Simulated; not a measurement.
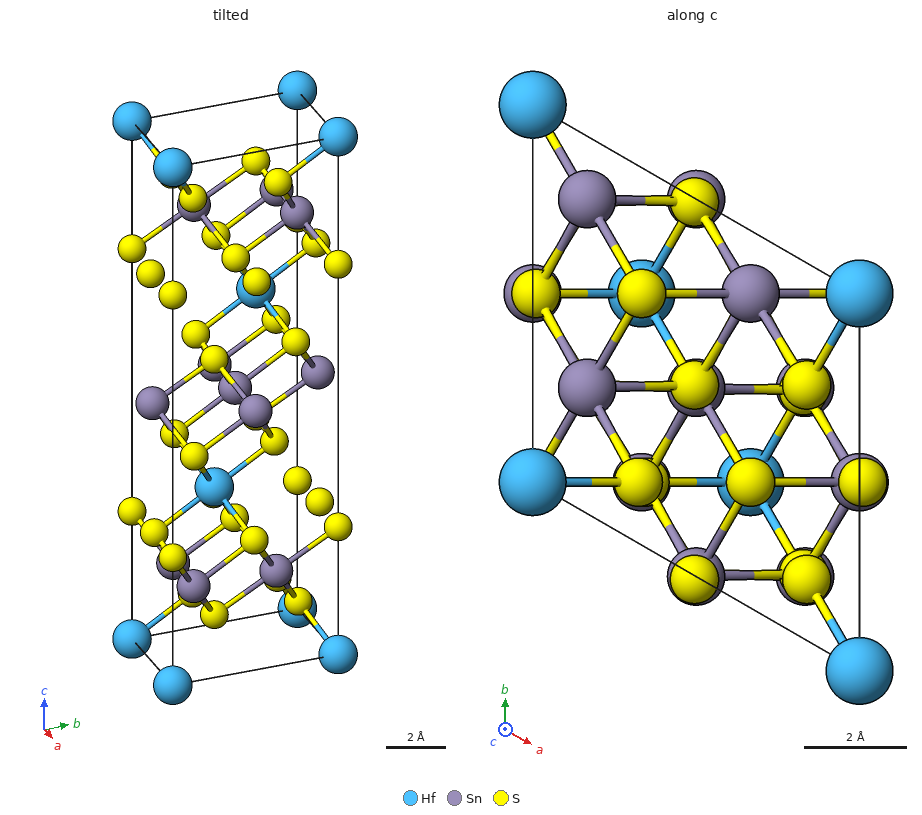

The crystal in a ball-and-stick representation, seen slightly off an axis and along the c axis. One conventional unit cell is framed, with atoms on its boundary repeated.

HfSn3S8, space group R-3m (No. 166), a = 7.470 Å, b = 7.470 Å, c = 18.144 Å, α = 90.00°, β = 90.00°, γ = 120.00°. Its origin is a structure type filled with these elements by a generator (whether the compound takes this form wasn't checked). Earlier steps of the study may have refined or changed the cell and positions. It was run through an electronic-structure code as a DFT input.

This one geometry was computed with an electronic-structure code (DFT, plane waves, PAW) at three levels of theory: r2SCAN, PBE and LDA.

Question: Which level gives the highest pressure at this volume, and what does that say about its equilibrium volume?

Answer: Highest: PBE (0.0 GPa), which points to the largest equilibrium volume. Lowest, with the smallest volume: LDA (-4.5 GPa). Levels within 0.5 GPa of each other can't be told apart.

Question: How does the band gap change with the level of theory?

Answer: LDA: a gap of 0.52 eV, indirect; PBE: a gap of 0.72 eV, indirect; r2SCAN: a gap of 1.02 eV, indirect.

Question: Collect the results in a table.

Answer:
| level | cutoff (eV) | k-mesh of the run's cell | gap (eV) | pressure (GPa) |
| --- | --- | --- | --- | --- |
| r2SCAN | 500 | 6×6×6 | 1.02 | -2.0 |
| PBE | 420 | 6×6×6 | 0.72 | 0.0 |
| LDA | 420 | 6×6×6 | 0.52 | -4.5 |

Gaps are taken on the k-mesh, the band path or extra points of each run.

Wall-clock times with 12 atoms in the input: LDA single point, 20 s; PBE single point, 21 s; r2SCAN single point, 33 s. They ran on 4 threads of AMD EPYC 9R45 (Zen 5). Launch command: `dft run input.yaml --threads 4 --pin off --max-ram 8192MiB --backend cpu --events-out ev --progress --plain --runs-dir out`. This isn't a like-for-like benchmark. The hosts were shared with other jobs. The program was a development build.
